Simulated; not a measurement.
# WS2 monolayer (2H): heat capacity C_V against temperature, fitted and tested on a withheld row

System: WS2 monolayer (2H), 1 W and 2 S in the cell. Cell as run: a = 3.146, b = 3.146, c = 30.000 Å, angles 90.0, 90.0, 120.0°, 3 atoms. From the study “Lattice dynamics of WS2 monolayer (2H)”.

Method: DFT PBEsol, scalar-relativistic, plane waves, PAW. Settings shared by all rows: cutoff 420 eV, 12×12×1 k-mesh, 6×6×1 q-mesh, fixed occupations. Values taken over the cell's volume include its vacuum. The program's warnings: phonon interpolation lacks quadrupole term. Without the field, the optical modes at Γ span 295 to 438 cm⁻¹. In a sheet or slab the interpolated bending branch near Γ is rough, since the rotational sum rule isn't imposed. Spin-orbit coupling is left out, which can matter for the heavy elements here. The starting cell was built on a prototype and not taken from a measurement. These are harmonic frequencies at zero temperature: anharmonic shifts, linewidths and thermal expansion are left out.

Harmonic thermodynamic functions per atom, from the density of states. Interpolated from a 6×6×1 q mesh.

Results; the value marked ? is withheld:

| temperature (K) | heat capacity C_V (J/mol-atom/K) |
| --- | --- |
| 0 | 0.00 |
| 100 | 8.93 |
| 200 | 17.54 |
| 300 | 21.09 |
| 400 | ? |
| 500 | 23.42 |
| 600 | 23.87 |
| 700 | 24.14 |
| 800 | 24.32 |
| 900 | 24.45 |
| 1000 | 24.54 |

What heat capacity C_V should the row at temperature = 400 K hold? Fit a suitable law to the other rows.

**Law.** At high temperature the harmonic heat capacity approaches 3R as C_V = 3R (1 − Θ²/20T² + b/T⁴), a parabola in 1/T², with Θ the second-moment Debye temperature. Only rows above 0.85 × 3R are used. In symbols, C_V = c0 + c1 w + c2 w², w = 10⁴/T², with heat capacity C_V in J/mol-atom/K.

**Fit.** Least squares on 6 rows gives c0 = 24.9294, c1 = -39.4961 and c2 = 44.5627.

| temperature (K) | w | computed | fit | computed − fit |
| --- | --- | --- | --- | --- |
| 500 | 0.04 | 23.42 | 23.421 | -0.001 |
| 600 | 0.027778 | 23.87 | 23.867 | 0.003 |
| 700 | 0.020408 | 24.14 | 24.142 | -0.002 |
| 800 | 0.015625 | 24.32 | 24.323 | -0.003 |
| 900 | 0.012346 | 24.45 | 24.449 | 0.001 |
| 1000 | 0.01 | 24.54 | 24.539 | 0.001 |

The intercept, 24.93, stands against 3R = 24.94 J/(mol K). From the linear term, Θ = √(−20 × 10⁴ c1 / c0) = 563 K.

**Prediction.** At temperature = 400 K, w = 0.0625, so the law predicts 22.635 J/mol-atom/K. The computed value is 22.64 J/mol-atom/K, within one unit of its last digit of the prediction. The row lies beyond the fitted rows, so this is an extrapolation. The miss is of the size of the rounding of the printed values.

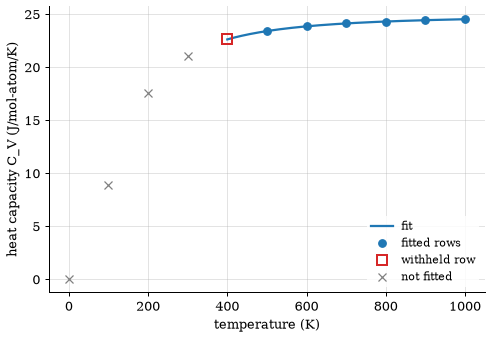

The rows, the fitted law and the withheld row.

Run time: 3.7 min on 8 threads of Arm Neoverse V1, shared host (DFPT phonons, PBEsol, WS2, 3 atoms, k-mesh 12×12×1, cutoff 420 eV, q-mesh 6×6×1).

[Hosts, paths, dates, database ids (printed as entryN), source tags and the programs' standing remarks are cut or masked in the printed files.]
